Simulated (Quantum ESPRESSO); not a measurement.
PtF2

The calculation's input:

```
&CONTROL
  calculation = 'scf'
  prefix = 'pwscf'
  outdir = './tmp'
  pseudo_dir = './pseudo'
  tprnfor = .true.
  disk_io = 'low'
/
&SYSTEM
  ibrav = 0
  nat = 6
  ntyp = 4
  ecutwfc = 45
  ecutrho = 360
  nbnd = 43
  occupations = 'smearing'
  smearing = 'gaussian'
  degauss = 0.00367493
  nspin = 2
  starting_magnetization(1) = 0.125
  starting_magnetization(2) = 0
  starting_magnetization(3) = -0.125
  starting_magnetization(4) = -0
  nosym = .true.
/
&ELECTRONS
  conv_thr = 2.4d-07
  electron_maxstep = 120
  mixing_beta = 0.3
  mixing_ndim = 12
  startingpot = 'file'
  mixing_fixed_ns = 5
/
ATOMIC_SPECIES
Pt1  195.0840 pt_pbe_v1.4.uspp.F.UPF
F1    18.9984 f_pbe_v1.4.uspp.F.UPF
Pt2  195.0840 pt_pbe_v1.4.uspp.F.UPF
F2    18.9984 f_pbe_v1.4.uspp.F.UPF
CELL_PARAMETERS angstrom
   2.6820896300   -1.6441742900    0.0000000000
   5.3641792600    3.2883485800    0.0000000000
  -0.0026405500    0.0000000000    3.7823088100
ATOMIC_POSITIONS crystal
Pt1    0.0000000000    0.0000000000    0.0000000000
F1     0.6879000000    0.3439500000    0.2889000000
F1     0.3121000000    0.1560500000    0.7111000000
Pt2    0.0000000000    0.5000000000    0.0000000000
F2     0.6879000000    0.8439500000    0.2889000000
F2     0.3121000000    0.6560500000    0.7111000000
K_POINTS automatic
3 2 2 0 0 0
HUBBARD {ortho-atomic}
U Pt1-5d 3.0
U Pt2-5d 3.0
```

Command:

```sh
OMP_NUM_THREADS=1 pw.x -in start.in > start.out
cp occup.txt tmp/pwscf.save/occup.txt
OMP_NUM_THREADS=1 pw.x -in pw.in > pw.out
OMP_NUM_THREADS=1 pp.x -in pp_density.in > pp_density.out
OMP_NUM_THREADS=1 pp.x -in pp_potential.in > pp_potential.out
OMP_NUM_THREADS=1 pp.x -in pp_spin.in > pp_spin.out
```

Below, planes, directions and counts refer to the cell of the magnetic structure (a = 3.15 Å, b = 3.78 Å, c = 5.61 Å, α = 90.02°, β = 92.97°, γ = 90.03°).

Space group C2/m; a generated structure, not necessarily the stable one; built by placing these elements on a known structure type; not relaxed (largest force 1.7 eV/Å); spin-polarised.

Level of theory: Quantum ESPRESSO 7.5, Quantum ESPRESSO Kohn-Sham DFT of a periodic cell, PBE, DFT+U, GBRV 1.5 PBE.

In a pseudopotential calculation such maps are meaningful between the atoms, not at the nuclei.

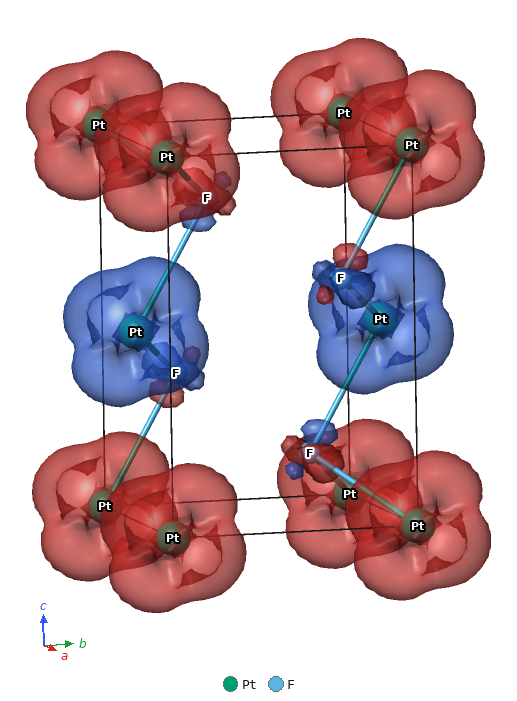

Figure 1. Isosurfaces of the magnetisation density (up minus down) at +0.1 (red) and −0.1 e/Å³ (blue), seen slightly off an axis. Sticks mark near contacts.

Where is the spin, and how is it ordered?

The spin density sits on Pt: +1.1 μB and −1.1 μB in one cell of 6 atoms: antiferromagnetic in this solution, which needn't be the ground state, with some nearest magnetic neighbours parallel and some opposed. The cell of the calculation (6 atoms) carries 0.0 μB of net spin moment.

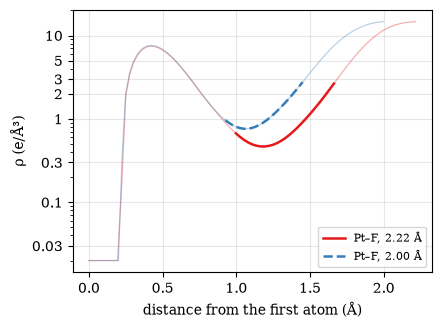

Figure 2. Valence charge density (pseudo) along straight lines between neighbouring atoms. Thin, pale parts lie inside the atomic spheres.

What can be read from the curves?

Pt–F (2.22 Å): ρ at the midpoint is about 0.49 e/Å³.
Pt–F (2.00 Å): the density is about 0.8 e/Å³ at the midpoint.

Does the calculation give a band gap?

It is gapped, with a Kohn–Sham gap of 0.93 eV on the k-point mesh (the band edges may lie off the mesh, which would make the gap smaller).

The PBE+U single point behind this (6 atoms in its input) took 3.2 min (wall time) on one thread of Arm Neoverse V2. The host was shared, so the time is rough.
